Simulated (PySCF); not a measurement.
**C₅H₉O−: runs on many settings**

Aim: see how C₅H₉O− (`C=C([O-])C(C)C`) answers to the choice of functional, basis, grid and SCF options.

Computed with PySCF 2.14.0, with density-fitted response routines of our own, on a single molecule, in the gas phase or a continuum. Atoms count from 0, in the outputs and in this text.

### Step 1. The starting structure

15 atoms, charge -1, multiplicity 1; geometry from: GFN2-xTB.

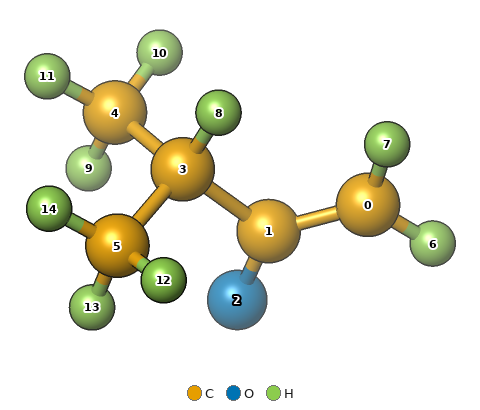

As it starts; carbon amber, oxygen blue, hydrogen green, atoms numbered.

### Step 2. Shielding tensors: PBE0/pcSseg-1

What the job is given:

```
{"job": {"kind": "nmr", "xc": "PBE0", "basis": "pcSseg-1", "pop": true}, "charge": -1, "multiplicity": 1}
C      2.206593     0.419355    -0.250156
C      1.003868     0.220356    -0.843036
O      0.739532     0.229315    -2.083443
C     -0.197726    -0.056874     0.119926
C     -1.249213     1.031716    -0.072333
C     -0.788168    -1.422778    -0.217227
H      3.096459     0.611598    -0.832328
H      2.332427     0.396367     0.824589
H      0.146248    -0.052233     1.162334
H     -1.478989     1.102989    -1.133995
H     -0.863258     1.995123     0.259928
H     -2.169917     0.814731     0.479292
H     -0.075673    -2.212328     0.020934
H     -0.986775    -1.454650    -1.287440
H     -1.719823    -1.614697     0.325387
```

Method: GIAO PBE0/pcSseg-1 NMR shielding, non-relativistic, gas phase.

The run is started by

```bash
$ OMP_NUM_THREADS=1 python probes_run.py task.json out
```

The driver reads the jobs from task.json and runs them one after another.

Standard output:

```text
coarse grid: 12096 points
cycle   1  E = -270.5791648057  dE =  6.186e-01  |g| = 9.237e-01  |ddm| = 3.295e+00
cycle   2  E = -269.3967398458  dE =  1.182e+00  |g| = 2.316e+00  |ddm| = 9.763e+00
cycle   3  E = -270.7375699760  dE = -1.341e+00  |g| = 3.934e-01  |ddm| = 9.488e+00
cycle   4  E = -270.7719440500  dE = -3.437e-02  |g| = 1.513e-01  |ddm| = 5.459e-01
cycle   5  E = -270.7772030315  dE = -5.259e-03  |g| = 3.217e-02  |ddm| = 1.876e-01
cycle   6  E = -270.7774219789  dE = -2.189e-04  |g| = 1.559e-02  |ddm| = 5.219e-02
cycle   7  E = -270.7774823601  dE = -6.038e-05  |g| = 3.228e-03  |ddm| = 1.789e-02
cycle   8  E = -270.7774844058  dE = -2.046e-06  |g| = 9.823e-04  |ddm| = 4.269e-03
final grid: 115600 points
cycle   9  E = -270.8243115145  dE = -2.205e-05  |g| = 1.183e-02  |ddm| = 2.771e-02
cycle  10  E = -270.8242496306  dE =  6.188e-05  |g| = 2.129e-02  |ddm| = 2.984e-02
cycle  11  E = -270.8243394443  dE = -8.981e-05  |g| = 2.650e-03  |ddm| = 2.263e-02
cycle  12  E = -270.8243410054  dE = -1.561e-06  |g| = 2.376e-04  |ddm| = 2.920e-03
cycle  13  E = -270.8243410125  dE = -7.121e-09  |g| = 1.526e-04  |ddm| = 3.656e-04
cycle  14  E = -270.8243410183  dE = -5.848e-09  |g| = 2.384e-05  |ddm| = 1.720e-04
cycle  15  E = -270.8243410185  dE = -1.455e-10  |g| = 6.334e-06  |ddm| = 3.820e-05
converged SCF energy = -270.8243410185

GIAO shielding tensors (ppm)
atom      isotropic    diamagn.    paramagn.     s11        s22        s33       span
  0 C      136.265     256.027    -119.763     70.659    137.660    200.475    129.816
  1 C        6.910     243.926    -237.016    -97.919     16.533    102.115    200.033
  2 O       58.481     404.240    -345.759   -143.719    -51.808    370.969    514.687
  3 C      145.079     245.157    -100.078    129.682    143.832    161.723     32.041
  4 C      161.755     248.046     -86.292    139.840    158.292    187.133     47.293
  5 C      161.753     248.046     -86.293    140.057    158.089    187.112     47.055
  6 H       29.753      31.736      -1.982     26.370     27.004     35.886      9.516
  7 H       29.333      34.443      -5.110     26.705     27.397     33.899      7.194
  8 H       29.917      34.087      -4.170     27.698     28.137     33.916      6.218
  9 H       29.858      31.125      -1.267     26.284     29.754     33.537      7.253
 10 H       30.955      30.995      -0.040     26.858     28.839     37.168     10.310
 11 H       31.736      31.507       0.229     27.871     30.094     37.244      9.373
 12 H       30.962      30.966      -0.005     26.871     28.819     37.195     10.324
 13 H       29.789      31.119      -1.330     26.185     29.742     33.439      7.254
 14 H       31.756      31.490       0.266     27.903     30.121     37.244      9.341
```

It took 16 s on 1 thread of Intel Xeon Platinum 8488C, shared host; peak memory 0.7 GiB.

Shifts follow as δ = σ(reference) − σ, with reference shieldings (ppm) from runs at the same level and on the same kind of geometry: 1H TMS 31.72, 13C TMS 186.9, 17O H2O 336.1. The references are single molecules in the gas phase, so shifts against H2O, NH3, PH3, H3PO4 or CFCl3 are not on the usual liquid scales and can be off by tens of ppm. Atoms listed in one row are averaged.

```
                      atoms                         environment  σ (ppm)  δ (ppm)
                         C1     fully substituted alkene carbon      6.9    180.0
                         C0                terminal =CH2 carbon    136.3     50.7
                         C3                      allylic sp3 CH    145.1     41.8
                     C4, C5                       methyl carbon    161.8     25.2
                         H7  hydrogen on a terminal =CH2 carbon    29.33     2.38
                         H6  hydrogen on a terminal =CH2 carbon    29.75     1.96
                         H8       hydrogen on an allylic sp3 CH    29.92     1.80
H9, H10, H11, H12, H13, H14         hydrogen on a methyl carbon    30.84     0.87
                         O2                  oxygen bonded to C     58.5    277.6
```

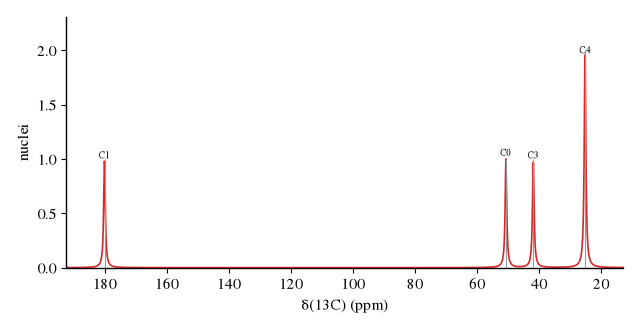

13C lines at the computed shifts, without couplings. Lines are broadened to a width of 0.62 ppm (Lorentzian).

Charges from the same density, by scheme (e):

```
 atoms  Mulliken    IAO  Hirshfeld  ESP fit
    C0     -0.39  -0.62      -0.31    -1.22
    C1      0.19   0.27       0.03     0.67
    O2     -0.60  -0.70      -0.44    -0.75
    C3     -0.35  -0.13      -0.04     0.31
C4, C5     -0.21  -0.41      -0.14    -0.45
```

ESP fit charges:

C0 -1.22; C1 0.67; O2 -0.75; C3 0.31; C4 -0.45; C5 -0.45; H6 0.26; H7 0.21; H8 -0.05; H9 0.10; H10 0.07; H11 0.06; H12 0.07; H13 0.10; H14 0.06

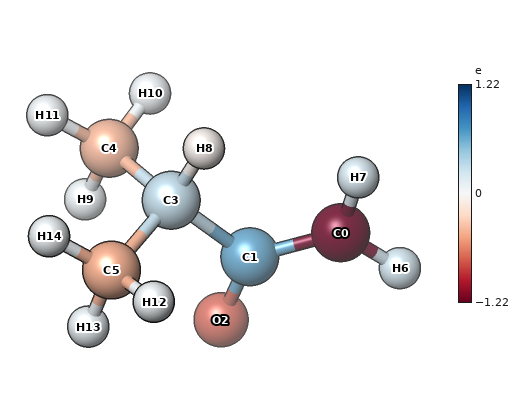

ESP fit charges, as colours on the atoms.

Mayer bond orders: C0–C1 1.58, C1–O2 1.66, C1–C3 0.89, C3–C4 1.02, C3–C5 1.02.

### Step 3. NMR shieldings: PBE0/def2-SVPD in chloroform

The job, as its differences from that of step 2:

```diff
@@ -1,2 +1,2 @@
-{"job": {"kind": "nmr", "xc": "PBE0", "basis": "pcSseg-1", "pop": true}, "charge": -1, "multiplicity": 1}
+{"job": {"kind": "nmr", "xc": "PBE0", "basis": "def2-SVPD", "solvent": "chloroform", "pop": true, "scf": {"conv": 1e-08}}, "charge": -1, "multiplicity": 1}
 C      2.206593     0.419355    -0.250156
```

Method: GIAO PBE0/def2-SVPD NMR shielding, non-relativistic, IEF-PCM chloroform.

Standard output:

```text
final grid: 115600 points
cycle   1  E = -270.5790025873  dE =  4.685e-01  |g| = 8.607e-01  |ddm| = 5.974e+00
cycle   2  E = -270.1316432660  dE =  4.474e-01  |g| = 1.674e+00  |ddm| = 7.834e+00
cycle   3  E = -270.7391366005  dE = -6.075e-01  |g| = 2.562e-01  |ddm| = 7.032e+00
cycle   4  E = -270.7540146302  dE = -1.488e-02  |g| = 7.222e-02  |ddm| = 4.978e-01
cycle   5  E = -270.7552742617  dE = -1.260e-03  |g| = 1.511e-02  |ddm| = 1.553e-01
cycle   6  E = -270.7553256467  dE = -5.138e-05  |g| = 5.736e-03  |ddm| = 3.831e-02
cycle   7  E = -270.7553339352  dE = -8.289e-06  |g| = 1.024e-03  |ddm| = 1.373e-02
cycle   8  E = -270.7553341840  dE = -2.488e-07  |g| = 3.946e-04  |ddm| = 3.084e-03
cycle   9  E = -270.7553342264  dE = -4.240e-08  |g| = 6.727e-05  |ddm| = 1.285e-03
cycle  10  E = -270.7553342283  dE = -1.850e-09  |g| = 1.701e-05  |ddm| = 3.399e-04
converged SCF energy = -270.7553342283

GIAO shielding tensors (ppm)
atom      isotropic    diamagn.    paramagn.     s11        s22        s33       span
  0 C      145.658     281.575    -135.917     85.164    150.830    200.979    115.815
  1 C       18.992     252.535    -233.543    -79.524     15.901    120.599    200.122
  2 O      126.170     387.430    -261.260    -25.872     23.096    381.286    407.158
  3 C      152.355     287.090    -134.735    136.432    148.191    172.441     36.009
  4 C      173.011     259.708     -86.696    153.152    170.681    195.200     42.048
  5 C      172.987     259.280     -86.293    153.305    170.484    195.172     41.867
  6 H       29.556      32.816      -3.260     26.573     27.439     34.655      8.083
  7 H       29.079      41.482     -12.403     26.643     27.386     33.209      6.567
  8 H       29.652      46.720     -17.068     27.297     28.169     33.490      6.194
  9 H       30.199      31.124      -0.925     26.655     30.121     33.822      7.167
 10 H       30.881      31.790      -0.909     26.647     28.769     37.229     10.582
 11 H       31.251      29.816       1.435     27.266     29.487     37.000      9.733
 12 H       30.885      31.568      -0.683     26.660     28.744     37.252     10.592
 13 H       30.148      31.028      -0.880     26.580     30.146     33.717      7.137
 14 H       31.260      29.866       1.393     27.278     29.504     36.997      9.719
```

It took 25 s on 1 thread of Intel Xeon Platinum 8488C, shared host; peak memory 0.86 GiB.

In short: σ C1 19.0, C0 145.7, C3 152.4, C4 173.0, H7 29.08, H6 29.56 ppm (means over like atoms).

### Step 4. J couplings: PBE0/6-31G

The job, as its differences from that of step 3:

```diff
@@ -1,2 +1,2 @@
-{"job": {"kind": "nmr", "xc": "PBE0", "basis": "def2-SVPD", "solvent": "chloroform", "pop": true, "scf": {"conv": 1e-08}}, "charge": -1, "multiplicity": 1}
+{"job": {"kind": "j", "xc": "PBE0", "basis": "6-31G", "grid": 1, "scf": {"aux": "def2-universal-jkfit"}}, "charge": -1, "multiplicity": 1}
 C      2.206593     0.419355    -0.250156
```

With the program's defaults for keys left out, this is: PBE0/6-31G indirect spin-spin coupling, non-relativistic, gas phase.

Standard output:

```text
final grid: 53328 points
cycle   1  E = -270.5643451115  dE =  7.055e-01  |g| = 9.206e-01  |ddm| = 3.500e+00
cycle   2  E = -269.9780822483  dE =  5.863e-01  |g| = 1.861e+00  |ddm| = 6.139e+00
cycle   3  E = -270.7358497825  dE = -7.578e-01  |g| = 3.399e-01  |ddm| = 5.342e+00
cycle   4  E = -270.7646832603  dE = -2.883e-02  |g| = 8.470e-02  |ddm| = 5.249e-01
cycle   5  E = -270.7662862894  dE = -1.603e-03  |g| = 2.977e-02  |ddm| = 1.149e-01
cycle   6  E = -270.7665120460  dE = -2.258e-04  |g| = 6.458e-03  |ddm| = 3.898e-02
cycle   7  E = -270.7665242897  dE = -1.224e-05  |g| = 1.150e-03  |ddm| = 1.463e-02
cycle   8  E = -270.7665246202  dE = -3.305e-07  |g| = 3.241e-04  |ddm| = 2.219e-03
cycle   9  E = -270.7665246503  dE = -3.006e-08  |g| = 5.347e-05  |ddm| = 6.503e-04
cycle  10  E = -270.7665246514  dE = -1.082e-09  |g| = 5.066e-06  |ddm| = 1.981e-04
cycle  11  E = -270.7665246514  dE = -1.069e-11  |g| = 1.503e-06  |ddm| = 1.940e-05
converged SCF energy = -270.7665246514

Indirect spin-spin couplings (Hz)
  i      j    bonds     total        FC       PSO       DSO        SD
  0 C    1 C    1     94.534    99.956    -5.682     0.261         -
  0 C    2 O    2     -3.849    -6.406     2.514     0.043         -
  0 C    3 C    2     16.332    16.509    -0.189     0.013         -
  0 C    4 C    3      1.912     1.882     0.078    -0.047         -
  0 C    5 C    3      1.830     1.800     0.078    -0.048         -
  0 C    6 H    1    151.194   148.781     1.549     0.864         -
  0 C    7 H    1    148.811   146.172     1.747     0.893         -
  0 C    8 H    3      2.094     1.969    -0.046     0.171         -
  0 C    9 H    4     -0.442    -0.336     0.166    -0.272         -
  0 C   11 H    4      0.171     0.312     0.184    -0.326         -
  0 C   13 H    4     -0.444    -0.337     0.167    -0.274         -
  0 C   14 H    4      0.163     0.305     0.186    -0.328         -
  1 C    2 O    1     26.412    17.030     9.536    -0.154         -
  1 C    3 C    1     43.546    43.864    -0.636     0.317         -
  1 C    4 C    2     -3.052    -3.033    -0.076     0.057         -
  1 C    5 C    2     -3.053    -3.037    -0.074     0.057         -
  1 C    6 H    2     -3.851    -2.382    -1.207    -0.262         -
  1 C    7 H    2      0.095     1.494    -1.158    -0.241         -
  1 C    8 H    2     -2.842    -2.768    -0.204     0.129         -
  1 C    9 H    3      2.632     2.609    -0.181     0.204         -
  1 C   10 H    3      1.198     1.045    -0.021     0.173         -
  1 C   11 H    3      5.847     6.049     0.123    -0.326         -
  1 C   12 H    3      1.179     1.026    -0.020     0.173         -
  1 C   13 H    3      2.704     2.683    -0.186     0.207         -
  1 C   14 H    3      5.821     6.024     0.123    -0.326         -
  2 O    3 C    2     -3.547    -4.143     0.597    -0.001         -
  2 O    4 C    3     -0.569    -0.647     0.081    -0.002         -
  2 O    5 C    3     -0.706    -0.792     0.089    -0.003         -
  2 O    6 H    3      1.654     0.674     0.918     0.062         -
  2 O    7 H    3      0.160    -1.200     1.041     0.319         -
  2 O    8 H    3      0.158    -0.367     0.248     0.277         -
  3 C    4 C    1     47.363    47.525    -0.387     0.225         -
  3 C    5 C    1     47.575    47.743    -0.394     0.226         -
  3 C    6 H    3      9.802    10.110     0.099    -0.408         -
  3 C    7 H    3      3.294     3.222    -0.103     0.174         -
  3 C    8 H    1    147.982   145.770     0.971     1.241         -
  3 C    9 H    2     -5.622    -5.782     0.147     0.014         -
  3 C   10 H    2     -3.870    -3.905     0.075    -0.040         -
  3 C   11 H    2     -4.263    -4.295     0.112    -0.080         -
  3 C   12 H    2     -3.881    -3.914     0.072    -0.039         -
  3 C   13 H    2     -5.623    -5.788     0.149     0.016         -
  3 C   14 H    2     -4.251    -4.280     0.111    -0.081         -
  4 C    5 C    2     -1.326    -1.210    -0.123     0.007         -
  4 C    6 H    4     -0.500    -0.338     0.136    -0.299         -
  4 C    7 H    4     -0.467    -0.418     0.080    -0.129         -
  4 C    8 H    2     -3.360    -3.322     0.062    -0.100         -
  4 C    9 H    1    144.069   142.316     0.899     0.854         -
  4 C   10 H    1    136.860   134.866     1.176     0.818         -
  4 C   11 H    1    130.672   128.466     1.383     0.824         -
  4 C   12 H    3     10.024    10.273     0.189    -0.438         -
  4 C   13 H    3      2.098     2.082     0.006     0.009         -
  4 C   14 H    3      3.231     3.165     0.022     0.044         -
  5 C    6 H    4     -0.423    -0.261     0.136    -0.299         -
  5 C    7 H    4     -0.407    -0.354     0.082    -0.135         -
  5 C    8 H    2     -3.389    -3.349     0.061    -0.102         -
  5 C    9 H    3      2.157     2.139     0.005     0.013         -
  5 C   10 H    3     10.028    10.277     0.189    -0.438         -
  5 C   11 H    3      3.161     3.097     0.023     0.041         -
  5 C   12 H    1    136.787   134.789     1.178     0.819         -
  5 C   13 H    1    144.307   142.560     0.891     0.856         -
  5 C   14 H    1    130.600   128.390     1.386     0.825         -
  6 H    7 H    2     -3.411    -2.189     1.777    -2.999         -
  6 H    8 H    4     -0.230     0.746     0.496    -1.472         -
  6 H    9 H    5     -0.600     0.089     0.391    -1.079         -
  6 H   10 H    5     -0.364     0.125     0.247    -0.735         -
  6 H   11 H    5     -0.334     0.484     0.549    -1.367         -
  6 H   12 H    5     -0.360     0.124     0.245    -0.729         -
  6 H   13 H    5     -0.601     0.088     0.389    -1.078         -
  6 H   14 H    5     -0.314     0.504     0.549    -1.367         -
  7 H    8 H    4      1.106    -0.114    -1.031     2.251         -
  7 H    9 H    5     -0.671     0.041     0.451    -1.163         -
  7 H   11 H    5     -0.440     0.039     0.373    -0.851         -
  7 H   13 H    5     -0.680     0.039     0.455    -1.174         -
  7 H   14 H    5     -0.435     0.052     0.378    -0.865         -
  8 H    9 H    3     11.222    12.811     1.008    -2.597         -
  8 H   10 H    3      4.383     4.441    -0.051    -0.008         -
  8 H   11 H    3      1.964     2.297     0.143    -0.476         -
  8 H   12 H    3      4.483     4.536    -0.056     0.003         -
  8 H   13 H    3     11.187    12.773     1.007    -2.593         -
  8 H   14 H    3      1.857     2.205     0.153    -0.502         -
  9 H   10 H    2    -19.483   -18.255     0.874    -2.101         -
  9 H   11 H    2    -17.022   -15.775     0.940    -2.188         -
  9 H   12 H    4     -1.314    -0.381     0.649    -1.582         -
  9 H   13 H    4      0.383    -0.329    -0.614     1.327         -
  9 H   14 H    4     -0.605    -0.289     0.143    -0.459         -
 10 H   11 H    2    -16.630   -15.355     1.004    -2.279         -
 10 H   12 H    4      1.374     2.342     0.787    -1.755         -
 10 H   13 H    4     -1.328    -0.397     0.646    -1.577         -
 10 H   14 H    4     -0.898    -0.031     0.584    -1.451         -
 11 H   12 H    4     -0.905    -0.043     0.580    -1.443         -
 11 H   13 H    4     -0.632    -0.297     0.158    -0.494         -
 11 H   14 H    4      0.388    -0.370    -0.677     1.435         -
 12 H   13 H    2    -19.581   -18.365     0.867    -2.083         -
 12 H   14 H    2    -16.535   -15.257     1.006    -2.283         -
 13 H   14 H    2    -17.029   -15.787     0.937    -2.179         -
```

Run time: 5 s. Hardware: 1 thread of Intel Xeon Platinum 8488C, shared host; peak memory 0.45 GiB.

The basis is not made for couplings: without tight functions at the nuclei these values are rough.

Couplings of 1 Hz or more over one to four bonds, nine at most for each number, with means over like pairs (isotopes 13C, 1H, 17O):

```
  pair  bonds  J (Hz)  Fermi contact (Hz)  dihedral (°)
 C0–H6      1   151.2               148.8             –
 C0–H7      1   148.8               146.2             –
 C3–H8      1   148.0               145.8             –
 C4–H9      1   137.2               135.2             –
 C0–C1      1    94.5               100.0             –
 C3–C4      1    47.5                47.6             –
 C1–C3      1    43.5                43.9             –
 C1–O2      1    26.4                17.0             –
H9–H10      2   -17.7               -16.5             –
 C0–C3      2    16.3                16.5             –
 C3–H9      2    -4.6                -4.7             –
 C1–H6      2    -3.9                -2.4             –
 C0–O2      2    -3.8                -6.4             –
 O2–C3      2    -3.5                -4.1             –
 H6–H7      2    -3.4                -2.2             –
 C4–H8      2    -3.4                -3.3             –
 C1–C4      2    -3.1                -3.0             –
 C3–H6      3     9.8                10.1           180
 H8–H9      3     5.8                 6.5             –
C4–H12      3     5.1                 5.2             –
 C3–H7      3     3.3                 3.2             0
 C1–H9      3     3.2                 3.2             –
 C0–H8      3     2.1                 2.0             0
 C0–C4      3     1.9                 1.8           120
 O2–H6      3     1.7                 0.7             0
 H7–H8      4     1.1                -0.1             –
```

Means hide unlike values in this fixed geometry: H8–H9 from 1.9 to 11.2 Hz; C4–H12 from 2.1 to 10.0 Hz; C1–H9 from 1.2 to 5.8 Hz. They hold only if the pairs exchange fast.

The spin-dipole term was not solved, so all couplings lack that part.

The response was solved for the nuclei of C, H alone, so couplings that need other nuclei can be missing.

Quadrupole couplings from the field gradients of the same density:

```
atom  isotope  eQq/h (MHz)     η
  O2      17O       -7.617  0.99
```

Shifts (PBE0/pcSseg-1, unscaled) and these couplings together give the proton spectrum at 500 MHz below.

1H NMR δ 2.38 (dd, J = 3.4, 1.1 Hz, 1H), 1.96 (d, J = 3.4 Hz, 1H), 1.80 (sept of d, J = 5.8, 1.1 Hz, 1H), 0.87 (d, J = 5.8 Hz, 6H).

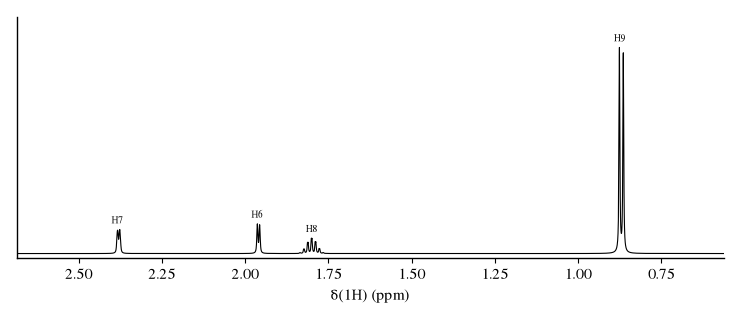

Simulated proton spectrum at 500 MHz, by exact diagonalisation of each spin system; lines 1.2 Hz wide, exchangeable protons uncoupled.

(Part 1 of 2 ends here.)
